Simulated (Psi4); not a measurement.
## Run report: C3HO (charge −1), single-point calculation

System: C3HO, charge −1.
Method: HF/3-21G, RHF (Psi4 1.11).

The geometry is that of the parent species in another charge or spin state. The geometry comes from this level: GFN2-xTB.

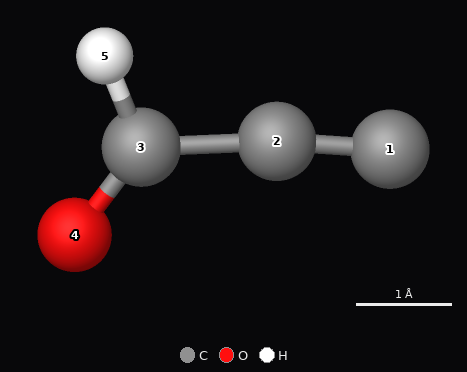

Fig. 1: The structure (ball-and-stick view, seen at a tilt; atoms are numbered from 1 in the order of the input). Bond lengths as drawn: C–C 1.20 to 1.43 Å, C–H 1.11 Å and C–O 1.19 Å.

## Input (calc.py)
```python
import psi4

psi4.set_memory(1600000000)
psi4.set_num_threads(1)
psi4.set_output_file('output.dat', False)

with open('c3ho.xyz') as f:
    atoms = ''.join(f.readlines()[2:])
m = psi4.geometry('-1 1\n' + atoms + 'symmetry c1\nno_reorient\nno_com')

psi4.set_options({
    'puream': True,
    'e_convergence': 1e-09,
    'd_convergence': 1e-08,
    'scf_type': 'pk',
})

energy_value, wavefunction = psi4.energy("hf/3-21G", molecule=m, return_wfn=True)
psi4.oeprop(wavefunction, "MAYER_INDICES", "QUADRUPOLE", "DIPOLE", title="HF")
print(f'hf/3-21G energy: {energy_value:.10f} Eh')
```

## File c3ho.xyz
```
5
C3HO
C      0.611360    -1.277770     1.466310
C      0.305480    -0.490630     0.608040
C     -0.201080     0.357310    -0.429660
O     -1.240360     0.243230    -1.001700
H      0.524600     1.167860    -0.642990
```

Run on 1 thread of Intel Xeon (Sapphire Rapids), 192 GiB of memory available, shared host.

Run as:
```bash
python calc.py
```

## The program's output
```
Psi4 1.11 release

   => Loading Basis Set <=

    Name: 3-21G
    Role: ORBITAL
    Keyword: BASIS

         ---------------------------------------------------------
                                   SCF
                              RHF Reference
                        1 Threads,   1525 MiB Core
         ---------------------------------------------------------

  ==> Geometry <==

    Molecular point group: c1
    Full point group: C1

    Geometry (in Angstrom), charge = -1, multiplicity = 1:

       Center              X                  Y                   Z               Mass
    ------------   -----------------  -----------------  -----------------  -----------------
         C            0.611360000000    -1.277770000000     1.466310000000    12.000000000000
         C            0.305480000000    -0.490630000000     0.608040000000    12.000000000000
         C           -0.201080000000     0.357310000000    -0.429660000000    12.000000000000
         O           -1.240360000000     0.243230000000    -1.001700000000    15.994914619570
         H            0.524600000000     1.167860000000    -0.642990000000     1.007825032230

  Running in c1 symmetry.

  Rotational constants: A =      1.35174  B =      0.17980  C =      0.15869 [cm^-1]
  Rotational constants: A =  40524.28470  B =   5390.30417  C =   4757.49066 [MHz]
  Nuclear repulsion =   83.323084733669958

  Charge       = -1
  Multiplicity = 1
  Electrons    = 28
  Nalpha       = 14
  Nbeta        = 14

  ==> Algorithm <==

  SCF Algorithm Type is PK.
  DIIS enabled.
  MOM disabled.
  Fractional occupation disabled.
  Guess Type is SAD.
  Energy threshold   = 1.00e-09
  Density threshold  = 1.00e-08
  Integral threshold = 1.00e-12

  ==> Primary Basis <==

  Basis Set: 3-21G
    Blend: 3-21G
    Number of shells: 22
    Number of basis functions: 38
    Number of Cartesian functions: 38
    Spherical Harmonics?: true
    Max angular momentum: 1

  ==> Integral Setup <==

  Using in-core PK algorithm.
   Calculation information:
      Number of atoms:                   5
      Number of AO shells:              22
      Number of primitives:             39
      Number of atomic orbitals:        38
      Number of basis functions:        38

      Integral cutoff                 1.00e-12
      Number of threads:                 1

  Performing in-core PK
  Using 549822 doubles for integral storage.
  We computed 29620 shell quartets total.
  Whereas there are 32131 unique shell quartets.

  ==> DiskJK: Disk-Based J/K Matrices <==

    J tasked:                  Yes
    K tasked:                  Yes
    wK tasked:                  No
    Memory [MiB]:             1144
    Schwarz Cutoff:          1E-12

  Minimum eigenvalue in the overlap matrix is 2.7651453231E-03.
  Reciprocal condition number of the overlap matrix is 7.4913888687E-04.
    Using symmetric orthogonalization.

  ==> Pre-Iterations <==

  SCF Guess: Superposition of Atomic Densities via on-the-fly atomic UHF (no occupation information).

   -------------------------
    Irrep   Nso     Nmo
   -------------------------
     A         38      38
   -------------------------
    Total      38      38
   -------------------------

  ==> Iterations <==

                        Total Energy        Delta E     RMS |[F,P]|

   @RHF iter SAD:  -186.77838271453680   -1.86778e+02   0.00000e+00
   @RHF iter   1:  -187.76159495167425   -9.83212e-01   1.20093e-02 DIIS/ADIIS
   @RHF iter   2:  -187.83249103546078   -7.08961e-02   7.67908e-03 DIIS/ADIIS
   @RHF iter   3:  -187.86479510804418   -3.23041e-02   1.31067e-03 DIIS/ADIIS
   @RHF iter   4:  -187.86607532352366   -1.28022e-03   3.82700e-04 DIIS/ADIIS
   @RHF iter   5:  -187.86621388404780   -1.38561e-04   8.28556e-05 DIIS
   @RHF iter   6:  -187.86622580777095   -1.19237e-05   3.46754e-05 DIIS
   @RHF iter   7:  -187.86622853493159   -2.72716e-06   1.18925e-05 DIIS
   @RHF iter   8:  -187.86622869966646   -1.64735e-07   4.24007e-06 DIIS
   @RHF iter   9:  -187.86622872881995   -2.91535e-08   1.15363e-06 DIIS
   @RHF iter  10:  -187.86622873048918   -1.66924e-09   1.27831e-07 DIIS
   @RHF iter  11:  -187.86622873052190   -3.27134e-11   3.40381e-08 DIIS
   @RHF iter  12:  -187.86622873052579   -3.89377e-12   1.43851e-08 DIIS
   @RHF iter  13:  -187.86622873052701   -1.22213e-12   4.51891e-09 DIIS
  Energy and wave function converged.

  ==> Post-Iterations <==

    Orbital Energies [Eh]
    ---------------------

    Doubly Occupied:

       1A    -20.255981     2A    -11.091892     3A    -10.889552
       4A    -10.878009     5A     -1.221080     6A     -0.789835
       7A     -0.660150     8A     -0.506140     9A     -0.447236
      10A     -0.356503    11A     -0.234259    12A     -0.158881
      13A     -0.137781    14A     -0.136640

    Virtual:

      15A      0.332497    16A      0.469250    17A      0.499760
      18A      0.581368    19A      0.727993    20A      0.794432
      21A      0.922264    22A      1.143536    23A      1.151964
      24A      1.230234    25A      1.267426    26A      1.355769
      27A      1.373559    28A      1.418193    29A      1.490578
      30A      1.551063    31A      1.605802    32A      1.723319
      33A      2.032453    34A      2.090150    35A      2.105306
      36A      2.215757    37A      2.340849    38A      3.708869

    Final Occupation by Irrep:
              A
    DOCC [    14 ]
    NA   [    14 ]
    NB   [    14 ]

  @RHF Final Energy:  -187.86622873052701

   => Energetics <=

    Nuclear Repulsion Energy =             83.3230847336699583
    One-Electron Energy =                -426.8507487141441743
    Two-Electron Energy =                 155.6614352499472318
    Total Energy =                       -187.8662287305270127

Computation Completed

Properties will be evaluated at   0.000000,   0.000000,   0.000000 [a0]

Properties computed using the SCF density matrix

 Multipole Moments:

 ------------------------------------------------------------------------------------
     Multipole            Electronic (a.u.)      Nuclear  (a.u.)        Total (a.u.)
 ------------------------------------------------------------------------------------

 L = 1.  Multiply by 2.5417464519 to convert [e a0] to [Debye]
 Dipole X            :          9.7603492           -9.6446330            0.1157162
 Dipole Y            :         11.8853483          -10.1154016            1.7699467
 Dipole Z            :         -3.7016958            2.2894977           -1.4121981
 Magnitude           :                                                    2.2672461

 ------------------------------------------------------------------------------------

	total time  =          1 seconds =       0.02 minutes

Properties will be evaluated at   0.000000,   0.000000,   0.000000 [a0]

Properties computed using the HF density matrix

 Multipole Moments:

 ------------------------------------------------------------------------------------
     Multipole            Electronic (a.u.)      Nuclear  (a.u.)        Total (a.u.)
 ------------------------------------------------------------------------------------

 L = 1.  Multiply by 2.5417464519 to convert [e a0] to [Debye]
 Dipole X            :          9.7603492           -9.6446330            0.1157162
 Dipole Y            :         11.8853483          -10.1154016            1.7699467
 Dipole Z            :         -3.7016958            2.2894977           -1.4121981
 Magnitude           :                                                    2.2672461

 L = 2.  Multiply by 1.3450342976 to convert [e a0^2] to [Debye ang]
 Quadrupole XX       :        -78.4963998           55.8093942          -22.6870056
 Quadrupole XY       :         30.6035183          -27.9196591            2.6838592
 Quadrupole XZ       :        -64.5918948           59.3294446           -5.2624502
 Quadrupole YY       :        -72.5406706           49.4367147          -23.1039558
 Quadrupole YZ       :         65.4741622          -59.4681523            6.0060100
 Quadrupole ZZ       :       -114.5227876           88.0873544          -26.4354332
 Traceless XX        :         10.0235529           -8.6350936            1.3884593
 Traceless YY        :         15.9792821          -15.0077730            0.9715091
 Traceless ZZ        :        -26.0028349           23.6428666           -2.3599683

 ------------------------------------------------------------------------------------

  Mayer Bond Indices:

  Irrep: 1 Size: 5 x 5

                 1                   2                   3                   4                   5

    1     0.00000000000000     2.75587495979468     0.04286249663794     0.08037618038690     0.01376648806957
    2     2.75587495979468     0.00000000000000     0.96700379256178    -0.00405252471884    -0.02713897040462
    3     0.04286249663794     0.96700379256178     0.00000000000000     1.77901219726678     0.87866630751148
    4     0.08037618038690    -0.00405252471884     1.77901219726678     0.00000000000000     0.04854791619111
    5     0.01376648806957    -0.02713897040462     0.87866630751148     0.04854791619111     0.00000000000000

  Atomic Valences:

 #  #
 Irrep: 1
      1:    2.892880124889086
      2:    3.691687257233008
      3:    3.667544793977980
      4:    1.903883769125946
      5:    0.913841741367539
```

## Standard output
```
hf/3-21G energy: -187.8662287305 Eh
```

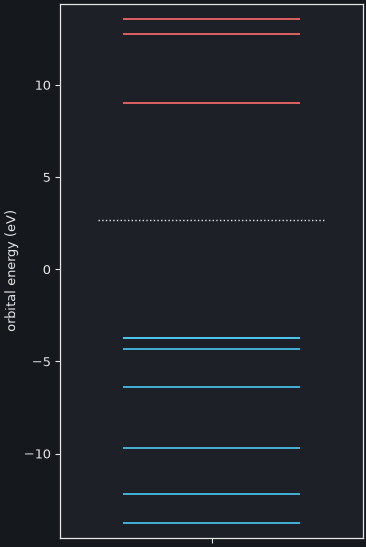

Fig. 2: Orbital energies near the frontier; the dotted line parts filled from empty levels, and levels within 0.02 eV of each other stand side by side. Highest filled −3.72 eV, lowest empty 9.05 eV, 12.77 eV apart.

## Summary

| quantity | value |
| --- | --- |
| outcome | converged |
| total energy | −187.866229 hartree |
| basis functions | 38 |
| HOMO | −3.72 eV |
| LUMO | 9.05 eV |
| wall time | 2.8 s |
| peak memory | 0.18 GiB |
